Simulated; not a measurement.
# C$_{2}$HAlGa (charge −1, triplet): what the fields show

Input file:

```
crystal:
  periodic: [false, false, false]
  atoms:
    - {symbol: C, position_ang: [-0.783280, 0.392581, 1.004108]}
    - {symbol: C, position_ang: [-0.669231, 1.585117, 0.562726]}
    - {symbol: Al, position_ang: [-0.128400, 3.391872, 0.180526]}
    - {symbol: Ga, position_ang: [1.235144, 0.834376, 1.577412]}
    - {symbol: H, position_ang: [0.564577, 3.732355, -1.242400]}
basis:
  gaussian: {orbitals: def2-TZVPD}
total_charge: -1
magnetization: {spin_polarized: true, initial_magnetization: 2}
hamiltonian: {xc: pbe0}
output: {forces: true, orbitals: {seedname: orbitals}}
```

Launched as:

```sh
dft run input.yaml --threads 2 --pin off --max-ram 4350MiB --events-out events.jsonl --progress --plain --runs-dir runs
```

Geometry: B3LYP-D3(BJ)/def2-SVPD.

Level of theory: isolated molecule in a Gaussian basis; Kohn-Sham density functional theory, functional PBE0.

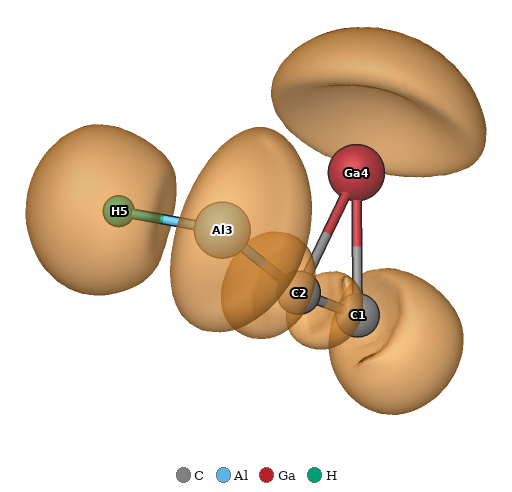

Figure 1. Isosurface of the ELF at 0.8 (orange), seen at a tilt. Only the valence region is drawn (cores and ρ < 0.01 e/Å³ removed).

> Where are the electrons localised?

At this value the surface marks out one region between bonded C–C atoms (shared pairs), one region around a hydrogen nucleus, one lobe of the valence shell of C pointing towards Al (polar bonds), one lobe on Al, pointing away from the bonds (non-bonding electrons), one lobe on C, pointing away from the bonds (non-bonding electrons) and one lobe on Ga, pointing away from the bonds (non-bonding electrons).


C–C (1.28 Å): the ELF peaks at about 0.90 between the atoms: a short, multiple covalent bond. C–Al (1.92 Å): the ELF peaks at about 0.95 in the valence shell of C, 0.7 Å from its nucleus, and is about 0.80 at the midpoint.

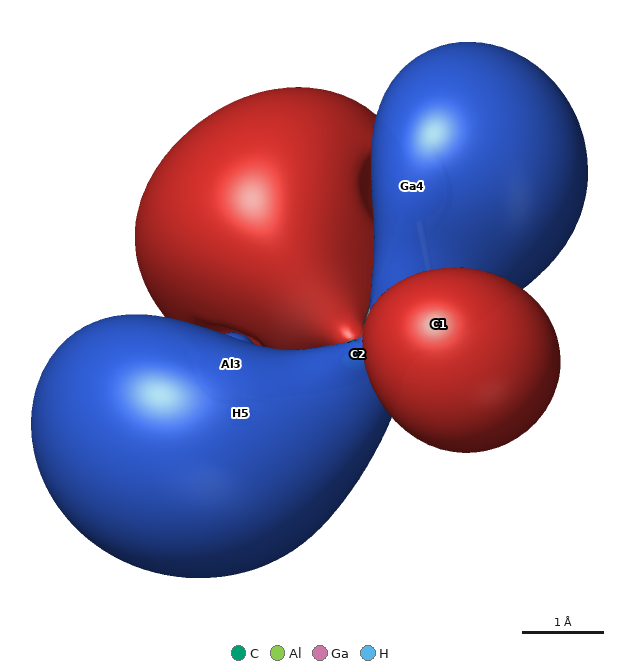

Figure 2. The HOMO (α) at ±0.05 Å⁻³ᐟ² (red and blue are the two phases), seen at an oblique angle.

> Where does this orbital lie, and at what energy?

Its weight (Hirshfeld) is mainly on Al3 (about 45 %), Ga4 (about 30 %), C1 (about 15 %) and C2 (about 10 %). Its energy is −0.21 eV.

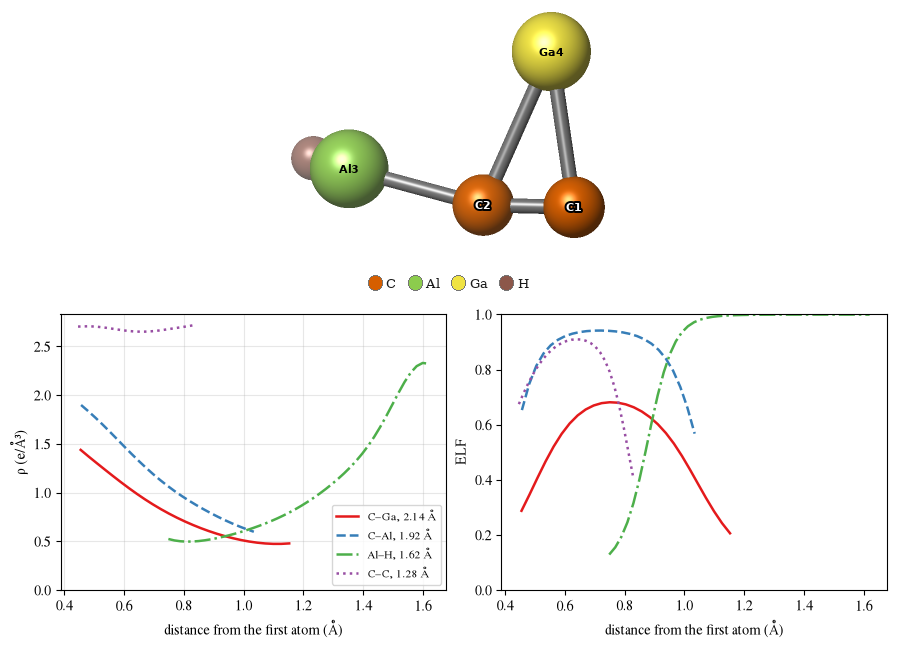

Figure 3. Total electron density and electron localisation function along straight lines between neighbouring atoms. The curves leave out the atomic cores. The structure is drawn too.

> Compare the contacts.

C–Ga (2.14 Å): ρ at the midpoint is about 0.48 e/Å³; the ELF peaks at about 0.70 in the valence shell of C, 0.8 Å from its nucleus, and is about 0.35 at the midpoint.
C–Al (1.92 Å): the density is about 0.68 e/Å³ at the midpoint; the ELF peaks at about 0.95 in the valence shell of C, 0.7 Å from its nucleus, and is about 0.80 at the midpoint.
Al–H (1.62 Å): ρ at the midpoint is about 0.5 e/Å³; the ELF climbs to about 1 towards the hydrogen.
C–C (1.28 Å): ρ is about 2.7 e/Å³ halfway; the ELF peaks at about 0.90 between the atoms: a short, multiple covalent bond.

Run time: the run behind this (5 atoms in its input) took 17 s (wall time) on 2 threads of Intel Xeon at 2.5 GHz (Skylake/Cascade Lake). The host was shared, so the time is rough. The program was a development build.
